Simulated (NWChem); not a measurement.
**Energy and gradient calculation, with input and output: C2H3ClNSi (part 1 of 2)**

The run: energy and gradient calculation of C2H3ClNSi, multiplicity 2, SMILES C[Si](Cl)C#N. Method and program: MP2/def2-SVP, UHF (NWChem 7.3.0).

The geometry comes from this level: PBE0-D4/def2-TZVP.

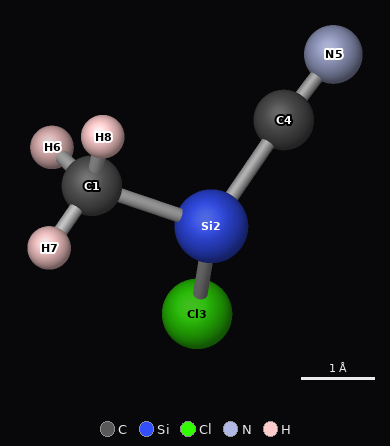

Figure 1. The structure as given in the input (ball-and-stick view, seen at a tilt; atoms are numbered from 1 in the order of the input). Bond lengths as drawn: Cl–Si 2.05 Å, C–H 1.09 Å, C–N 1.15 Å and C–Si 1.84 to 1.86 Å.

**Input**
```
start c2h3clnsi
memory stack 880 mb heap 220 mb global 1100 mb

geometry units au noautosym nocenter noautoz
 C     -1.34340630    -1.02952279     1.47889967
 Si     1.13156800     1.22492047     0.42594427
 Cl     4.69256791    -0.17536658     0.96905156
 C      0.76666189     1.86950606    -2.97518481
 N      0.45674680     2.45362040    -5.05369458
 H     -1.13496951    -2.81852651     0.46638441
 H     -1.18296855    -1.38290158     3.50355224
 H     -3.21196749    -0.24944385     1.07978951
end

basis spherical bse
 * library def2-SVP
end

scf
 doublet
 uhf
 thresh 1e-08
 maxiter 80
 noprint "final vectors analysis"
end

mp2
 freeze core 13
 tight
end

task mp2 gradient
```

Launch command:
```bash
nwchem c2h3clnsi.nw > c2h3clnsi.out
```

**Output**
```
Northwest Computational Chemistry Package (NWChem) 7.3.0
             --------------------------------------------------------

           Job information
           ---------------

    nwchem branch   = 7.3.0
    use scalapack   = T
    input           = c2h3clnsi.nw
    prefix          = c2h3clnsi.
    data base       = ./c2h3clnsi.db
    status          = startup
    nproc           =        1

           Memory information
           ------------------

    heap     =     28835838 doubles =      220.0 Mbytes
    stack    =    115343355 doubles =      880.0 Mbytes
    global   =    144179200 doubles =     1100.0 Mbytes (distinct from heap & stack)
    total    =    288358393 doubles =     2200.0 Mbytes
    verify   = yes
    hardfail = no

           Directory information
           ---------------------

  0 permanent = .
  0 scratch   = .

                                NWChem Input Module
                                -------------------

                             Geometry "geometry" -> ""
                             -------------------------

 Output coordinates in a.u. (scale by  1.000000000 to convert to a.u.)

  No.       Tag          Charge          X              Y              Z
 ---- ---------------- ---------- -------------- -------------- --------------
    1 C                    6.0000    -1.34340630    -1.02952279     1.47889967
    2 Si                  14.0000     1.13156800     1.22492047     0.42594427
    3 Cl                  17.0000     4.69256791    -0.17536658     0.96905156
    4 C                    6.0000     0.76666189     1.86950606    -2.97518481
    5 N                    7.0000     0.45674680     2.45362040    -5.05369458
    6 H                    1.0000    -1.13496951    -2.81852651     0.46638441
    7 H                    1.0000    -1.18296855    -1.38290158     3.50355224
    8 H                    1.0000    -3.21196749    -0.24944385     1.07978951

      Atomic Mass
      -----------

      C                 12.000000
      Si                27.976930
      Cl                34.968850
      N                 14.003070
      H                  1.007825

 Effective nuclear repulsion energy (a.u.)     238.5325877891

            Nuclear Dipole moment (a.u.)
            ----------------------------
        X                 Y               Z
 ---------------- ---------------- ----------------
    89.8224620600    31.9320252000   -16.8667504400

            XYZ format geometry
            -------------------
     8
 geometry
 C                    -0.71090005    -0.54480004     0.78260006
 Si                    0.59880004     0.64820004     0.22540002
 Cl                    2.48320018    -0.09280000     0.51280004
 C                     0.40570003     0.98930007    -1.57440011
 N                     0.24170002     1.29840009    -2.67430020
 H                    -0.60060004    -1.49150010     0.24680002
 H                    -0.62600004    -0.73180005     1.85400014
 H                    -1.69970012    -0.13200001     0.57140004

 ==============================================================================
                                internuclear distances
 ------------------------------------------------------------------------------
       center one      |      center two      | atomic units |       a.u.
 ------------------------------------------------------------------------------
    2 Si               |   1 C                |     3.50952  |     3.50952
    3 Cl               |   2 Si               |     3.86478  |     3.86478
    4 C                |   2 Si               |     3.48085  |     3.48085
    5 N                |   4 C                |     2.18116  |     2.18116
    6 H                |   1 C                |     2.06620  |     2.06620
    7 H                |   1 C                |     2.06151  |     2.06151
    8 H                |   1 C                |     2.06382  |     2.06382
 ------------------------------------------------------------------------------
                         number of included internuclear distances:          7
 ==============================================================================

 ==============================================================================
                                 internuclear angles
 ------------------------------------------------------------------------------
        center 1       |       center 2       |       center 3       |  degrees
 ------------------------------------------------------------------------------
    2 Si               |   1 C                |   6 H                |   109.76
    2 Si               |   1 C                |   7 H                |   110.48
    2 Si               |   1 C                |   8 H                |   109.74
    6 H                |   1 C                |   7 H                |   108.97
    6 H                |   1 C                |   8 H                |   108.90
    7 H                |   1 C                |   8 H                |   108.98
    1 C                |   2 Si               |   3 Cl               |   112.02
    1 C                |   2 Si               |   4 C                |   109.77
    3 Cl               |   2 Si               |   4 C                |   107.52
    2 Si               |   4 C                |   5 N                |   174.62
 ------------------------------------------------------------------------------
                            number of included internuclear angles:         10
 ==============================================================================

 Summary of "ao basis" -> "" (spherical)
 ------------------------------------------------------------------------------
       Tag                 Description            Shells   Functions and Types
 ---------------- ------------------------------  ------  ---------------------
 *                          def2-SVP                  on all atoms

                      Basis "ao basis" -> "ao basis" (spherical)
                      -----
  [basis functions not shown]

 Summary of "ao basis" -> "ao basis" (spherical)
 ------------------------------------------------------------------------------
       Tag                 Description            Shells   Functions and Types
 ---------------- ------------------------------  ------  ---------------------
 C                          def2-SVP                 6       14   3s2p1d
 Si                         def2-SVP                 8       18   4s3p1d
 Cl                         def2-SVP                 8       18   4s3p1d
 N                          def2-SVP                 6       14   3s2p1d
 H                          def2-SVP                 3        5   2s1p

                                 NWChem SCF Module
                                 -----------------

  ao basis        = "ao basis"
  functions       =    93
  atoms           =     8
  alpha electrons =    27
  beta  electrons =    26
  charge          =   0.00
  wavefunction    = UHF
  input vectors   = atomic
  output vectors  = ./c2h3clnsi.movecs
  use symmetry    = F
  symmetry adapt  = F

 Summary of "ao basis" -> "ao basis" (spherical)
 ------------------------------------------------------------------------------
       Tag                 Description            Shells   Functions and Types
 ---------------- ------------------------------  ------  ---------------------
 C                          def2-SVP                 6       14   3s2p1d
 Si                         def2-SVP                 8       18   4s3p1d
 Cl                         def2-SVP                 8       18   4s3p1d
 N                          def2-SVP                 6       14   3s2p1d
 H                          def2-SVP                 3        5   2s1p

 Forming initial guess at       0.1s

      Superposition of Atomic Density Guess
      -------------------------------------

 Sum of atomic energies:        -879.05370321

      Non-variational initial energy
      ------------------------------

 Total energy =    -881.006083
 1-e energy   =   -1685.932941
 2-e energy   =     566.394270
 HOMO         =      -0.144180
 LUMO         =      -0.002738

 Starting SCF solution at       0.4s

 ----------------------------------------------
         Quadratically convergent UHF

 Convergence threshold     :          1.000E-08
 Maximum no. of iterations :           80
 Integral*density screening:          1.000E-10
 ----------------------------------------------

              iter       energy          gnorm     gmax       time
             ----- ------------------- --------- --------- --------
                 1     -879.9395700052  7.63D-01  1.28D-01      1.4
                 2     -880.0278436299  3.19D-01  5.96D-02      3.5
                 3     -880.0525131161  1.83D-02  3.36D-03      6.9
  ga_iter_lsolve: convergence stagnant ... aborting solve

 Disabled NR: increased maxiter to  90

                 4     -880.0526319255  1.08D-02  1.69D-03     11.6
                 5     -880.0526818600  1.08D-02  1.61D-03     13.6
                 6     -880.0527725976  1.68D-02  2.61D-03     15.7
                 7     -880.0528400202  9.81D-03  1.40D-03     16.8
                 8     -880.0528901265  8.98D-03  1.52D-03     18.9
                 9     -880.0529129389  6.60D-03  1.06D-03     20.9
                10     -880.0529257444  5.87D-03  1.05D-03     22.9
                11     -880.0529359228  4.74D-03  6.63D-04     25.2
                12     -880.0529429837  2.94D-03  3.84D-04     27.1
                13     -880.0529454115  1.66D-03  1.72D-04     29.1
                14     -880.0529460453  1.19D-03  1.97D-04     31.0
                15     -880.0529464318  9.95D-04  1.36D-04     32.9
                16     -880.0529467908  8.33D-04  1.17D-04     34.8
                17     -880.0529470095  6.42D-04  8.56D-05     36.8
                18     -880.0529471436  4.38D-04  8.21D-05     38.8
                19     -880.0529471855  2.67D-04  4.69D-05     39.8
                20     -880.0529472064  1.83D-04  3.58D-05     41.8
                21     -880.0529472197  1.86D-04  3.24D-05     43.8
                22     -880.0529472327  1.67D-04  2.57D-05     45.9
                23     -880.0529472406  1.21D-04  2.44D-05     47.9
                24     -880.0529472443  6.96D-05  8.56D-06     49.9
                25     -880.0529472456  5.43D-05  1.04D-05     51.9
                26     -880.0529472466  4.61D-05  6.24D-06     53.9
                27     -880.0529472473  3.60D-05  6.23D-06     55.9
                28     -880.0529472477  2.39D-05  3.49D-06     58.0
                29     -880.0529472478  1.14D-05  1.89D-06     59.1
                30     -880.0529472478  6.77D-06  9.90D-07     61.1
                31     -880.0529472479  5.63D-06  1.03D-06     63.2
                32     -880.0529472479  4.65D-06  1.17D-06     65.3
                33     -880.0529472479  4.39D-06  6.53D-07     67.3
                34     -880.0529472479  3.55D-06  4.57D-07     69.3
                35     -880.0529472479  2.20D-06  3.68D-07     71.4
                36     -880.0529472479  1.72D-06  2.22D-07     73.4
                37     -880.0529472479  1.34D-06  1.56D-07     75.5
                38     -880.0529472479  1.16D-06  1.88D-07     77.5
                39     -880.0529472479  7.15D-07  7.23D-08     79.6
                40     -880.0529472479  4.40D-07  7.22D-08     81.6
                41     -880.0529472479  2.13D-07  2.59D-08     82.7
                42     -880.0529472479  1.58D-07  3.38D-08     84.7
                43     -880.0529472479  1.70D-07  3.02D-08     87.8
                44     -880.0529472479  1.78D-07  2.83D-08     89.8
                45     -880.0529472479  9.90D-08  1.40D-08     91.9
                46     -880.0529472479  7.04D-08  1.24D-08     93.9
                47     -880.0529472479  4.36D-08  5.24D-09     96.0
                48     -880.0529472479  3.42D-08  5.11D-09     98.0
                49     -880.0529472479  2.29D-08  3.98D-09    100.1
                50     -880.0529472479  1.75D-08  2.43D-09    102.1
                51     -880.0529472479  1.10D-08  1.30D-09    104.3
                52     -880.0529472479  5.15D-09  8.13D-10    105.3

       Final UHF  results
       ------------------
```

The NWChem run behind this (8 atoms in its input) needed 2.6 min (wall time) on one thread of AMD EPYC 7R43 (Zen 3). The host was shared with other jobs, which can slow a run.
